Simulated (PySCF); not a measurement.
# Run report: C4H5F3S, spin–spin coupling calculation

- system: C4H5F3S
- method: wB97X-D/aug-cc-pVDZ indirect spin-spin coupling, non-relativistic, gas phase (PySCF 2.14.0)

The geometry comes from this level: GFN2-xTB.

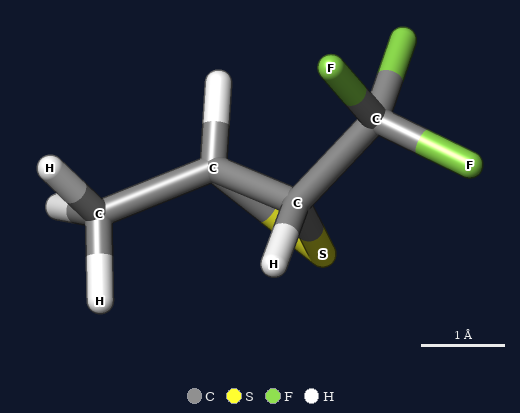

*The structure (stick view, seen at a tilt).*

Bond lengths as drawn: C–C 1.49 to 1.51 Å, C–F 1.34 to 1.35 Å, C–H 1.09 Å and C–S 1.80 to 1.81 Å.

### Results in brief

```json
{"quantity": "outcome", "value": "converged"}
{"quantity": "total energy", "value": "−853.072044 hartree"}
{"quantity": "HOMO", "value": "−9.03 eV"}
{"quantity": "LUMO", "value": "0.93 eV"}
{"quantity": "dipole moment", "value": "2.82 D"}
{"quantity": "hardware", "value": "1 CPU thread, shared host"}
{"quantity": "wall time", "value": "1.8 min"}
{"quantity": "peak memory", "value": "1 GiB"}
```

### Notes

Settings chosen away from the usual ones: wB97X-D/aug-cc-pVDZ.

### The input
```
{"job": {"kind": "j", "xc": "wB97X-D", "basis": "aug-cc-pVDZ"}, "charge": 0, "multiplicity": 1}
C     -1.964333    -0.098279     0.242645
C     -0.539872     0.104075     0.672215
S      0.126631     1.787253     0.701689
C      0.509862     0.378474    -0.347663
C      1.870633    -0.252126    -0.203371
F      2.248984    -0.418253     1.066557
F      1.886296    -1.476054    -0.768791
F      2.830613     0.453676    -0.813273
H     -2.218729     0.571974    -0.574783
H     -2.104011    -1.127239    -0.085392
H     -2.637538     0.095103     1.074146
H     -0.232650    -0.486724     1.529978
H      0.219727     0.468607    -1.390277
```

The first line tells a small driver script what to run in PySCF; the rest is the geometry in Å.

Run as:
```bash
OMP_NUM_THREADS=1 python <driver script> task.json out
```

### The program's output
```
coarse grid: 12328 points
cycle   1  E = -852.8826537533  dE =  1.569e+00  |g| = 9.471e-01  |ddm| = 8.256e+00
cycle   2  E = -852.8388761658  dE =  4.378e-02  |g| = 1.148e+00  |ddm| = 3.078e+00
cycle   3  E = -853.0608238689  dE = -2.219e-01  |g| = 5.835e-02  |ddm| = 1.681e+00
cycle   4  E = -853.0615051323  dE = -6.813e-04  |g| = 2.685e-02  |ddm| = 1.985e-01
cycle   5  E = -853.0616732588  dE = -1.681e-04  |g| = 6.456e-03  |ddm| = 9.054e-02
cycle   6  E = -853.0616850078  dE = -1.175e-05  |g| = 2.477e-03  |ddm| = 2.178e-02
cycle   7  E = -853.0616866997  dE = -1.692e-06  |g| = 6.671e-04  |ddm| = 1.091e-02
final grid: 118256 points
cycle   8  E = -853.0720266553  dE = -1.576e-04  |g| = 9.289e-03  |ddm| = 3.521e-01
cycle   9  E = -853.0720272481  dE = -5.928e-07  |g| = 1.007e-02  |ddm| = 4.235e-02
cycle  10  E = -853.0720438932  dE = -1.665e-05  |g| = 7.470e-04  |ddm| = 1.414e-02
cycle  11  E = -853.0720440159  dE = -1.227e-07  |g| = 4.453e-04  |ddm| = 3.466e-03
cycle  12  E = -853.0720440638  dE = -4.791e-08  |g| = 6.226e-05  |ddm| = 1.601e-03
cycle  13  E = -853.0720440650  dE = -1.201e-09  |g| = 3.045e-05  |ddm| = 3.418e-04
cycle  14  E = -853.0720440653  dE = -2.715e-10  |g| = 8.698e-06  |ddm| = 1.681e-04
```

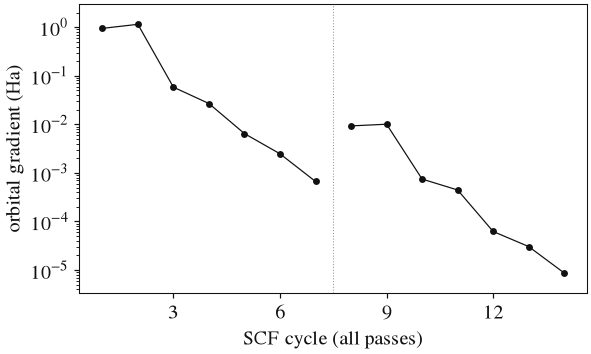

*Convergence of the self-consistent field: orbital gradient against the SCF cycle. The dotted line marks the change from a coarse to the final integration grid.*

The first 7 cycles use a coarse grid, the final grid takes over at cycle 8, and the field converges after 14 cycles in all.

```
converged SCF energy = -853.0720440653

Indirect spin-spin couplings (Hz)
  i      j    bonds     total        FC       PSO       DSO        SD
  0 C    1 C    1     87.866    88.288    -0.671     0.249         -
  0 C    2 S    2      0.779     0.917    -0.134    -0.004         -
  0 C    3 C    2     -1.796    -1.644    -0.187     0.035         -
  0 C    4 C    3      0.700     0.700     0.012    -0.012         -
  0 C    6 F    4     -0.397    -0.313     0.001    -0.059    -0.025
  0 C    7 F    4      1.033     1.092     0.096    -0.248     0.092
  0 C    8 H    1    135.608   134.045     0.800     0.763         -
  0 C    9 H    1    134.375   132.727     0.932     0.716         -
  0 C   10 H    1    134.602   133.027     0.867     0.708         -
  0 C   11 H    2      1.771     1.846     0.067    -0.143         -
  0 C   12 H    3      1.739     1.692    -0.092     0.139         -
  1 C    2 S    1     -7.097    -8.034     0.889     0.048         -
  1 C    3 C    1     69.319    71.036    -2.066     0.349         -
  1 C    4 C    2     -1.964    -1.950    -0.122     0.109         -
  1 C    5 F    3      1.538     2.066    -0.619     0.219    -0.128
  1 C    6 F    3     -0.223    -0.309    -0.035     0.039     0.081
  1 C    7 F    3      5.139     5.435    -0.343    -0.274     0.321
  1 C    8 H    2     -5.304    -5.314    -0.001     0.012         -
  1 C    9 H    2     -2.487    -2.587     0.075     0.026         -
  1 C   10 H    2     -5.162    -5.131    -0.041     0.010         -
  1 C   11 H    1    158.188   157.044    -0.144     1.288         -
  1 C   12 H    2     -1.485    -1.346    -0.107    -0.032         -
  2 S    3 C    1     -8.572    -9.976     1.350     0.055         -
  2 S    4 C    2      0.332     0.677    -0.364     0.019         -
  2 S    5 F    3      1.279     1.810    -0.395     0.023    -0.160
  2 S    6 F    3     -3.289    -2.446    -2.270    -0.092     1.518
  2 S    7 F    3     -2.137    -0.562    -1.601    -0.005     0.031
  2 S    8 H    3      1.019     0.994     0.007     0.018         -
  2 S    9 H    3      2.294     2.571    -0.163    -0.115         -
  2 S   10 H    3      0.008     0.080    -0.042    -0.030         -
  2 S   11 H    2      1.406     1.294     0.149    -0.036         -
  2 S   12 H    2      1.637     1.404     0.274    -0.042         -
  3 C    4 C    1    147.768   148.637    -1.350     0.481         -
  3 C    5 F    2     26.829    28.650    -2.772     0.193     0.758
  3 C    6 F    2     36.598    38.827    -2.469     0.233     0.007
  3 C    7 F    2     29.128    30.947    -2.817     0.210     0.788
  3 C    8 H    3      2.034     1.923    -0.126     0.237         -
  3 C    9 H    3      0.848     0.835    -0.028     0.042         -
  3 C   10 H    3      8.120     8.256     0.193    -0.328         -
  3 C   11 H    2     -1.244    -1.115    -0.189     0.060         -
  3 C   12 H    1    166.105   164.873    -0.213     1.446         -
  4 C    5 F    1   -213.753  -191.045   -30.015     1.592     5.716
  4 C    6 F    1   -222.349  -204.860   -25.845     1.543     6.813
  4 C    7 F    1   -218.896  -197.967   -28.453     1.551     5.974
  4 C    9 H    4     -0.184    -0.206    -0.004     0.025         -
  4 C   10 H    4      0.929     0.974     0.149    -0.193         -
  4 C   11 H    3      1.620     1.503    -0.272     0.390         -
  4 C   12 H    2      2.029     1.933    -0.311     0.407         -
  5 F    6 F    2    118.077   103.581   -25.434    -0.039    39.968
  5 F    7 F    2    117.650   101.315   -23.582    -0.059    39.976
  5 F    8 H    5      0.958     1.450     0.538    -0.995    -0.034
  5 F   10 H    5     -0.339    -0.051     0.395    -0.670    -0.013
  5 F   11 H    4      0.544     0.488    -1.656     1.880    -0.168
  5 F   12 H    3     12.516    13.868     0.549    -1.908     0.006
  6 F    7 F    2    126.992   110.713   -25.267    -0.111    41.656
  6 F    8 H    5     -0.388    -0.036     0.172    -0.437    -0.087
  6 F    9 H    5     -0.396    -0.253    -0.433     0.326    -0.037
  6 F   10 H    5     -0.471    -0.130     0.510    -0.797    -0.055
  6 F   12 H    3     -0.039     0.244    -0.327     0.370    -0.325
  7 F    9 H    5     -0.162     0.101     0.574    -0.859     0.023
  7 F   10 H    5      1.869     2.192     0.717    -1.104     0.064
  7 F   11 H    4     -2.095    -1.079     0.359    -1.239    -0.136
  7 F   12 H    3     -1.151    -0.883    -0.236     0.278    -0.311
  8 H    9 H    2    -11.860   -11.472     2.044    -2.432         -
  8 H   10 H    2    -11.826   -11.471     2.062    -2.417         -
  8 H   11 H    3      8.425     9.184     1.808    -2.567         -
  8 H   12 H    4      0.506    -0.146    -1.118     1.769         -
  9 H   10 H    2    -11.989   -11.574     2.127    -2.542         -
  9 H   11 H    3      1.803     1.745     0.364    -0.306         -
 10 H   11 H    3      2.746     2.623     0.276    -0.153         -
 10 H   12 H    4     -0.622    -0.252     0.988    -1.359         -
 11 H   12 H    3      1.849     2.595     1.571    -2.317         -
```

Hardware: one thread of Arm Neoverse V2. The machine was shared with other jobs.
